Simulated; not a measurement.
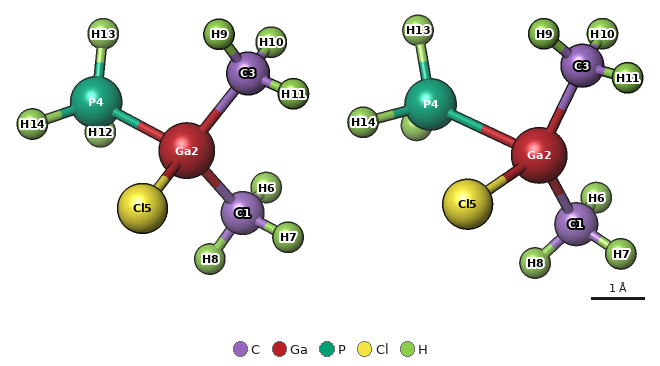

Two geometries of C$_{2}$H$_{9}$ClGaP (coarse preliminary run), drawn at one scale. One is the start of a relaxation, the other its converged end. Style: ball-and-stick. Shown at a tilt.

Level of theory: RKS PBE-D4/def2-SVP. Set-up: force threshold 0.03 eV/Å; at most 200 steps.

Question: Which of the two is the end point?

Answer: The right one is the relaxed one. The start comes from a force field. The energy falls by 102.1 kJ/mol in 7 geometry steps. The largest force component goes from 3.4 to 0.017 eV/Å. The largest move after the best rigid fit is that of Ga2, 0.46 Å. Largest moves by element: Ga 0.46 Å, H 0.38 Å, C 0.23 Å, Cl 0.14 Å, P 0.11 Å. Among the contacts that change: Ga2–P4 2.277 → 2.664 Å, P4–H13 1.307 → 1.433 Å, P4–H14 1.376 → 1.429 Å, C1–H7 1.155 → 1.110 Å. Bond angles that change, for instance: C1–Ga2–C3 108.5° → 128.6°, H13–P4–H14 114.8° → 97.6°, P4–Ga2–Cl5 108.8° → 92.1°. The run took 19 s on 4 threads of Arm Neoverse V2, with other jobs on the host.
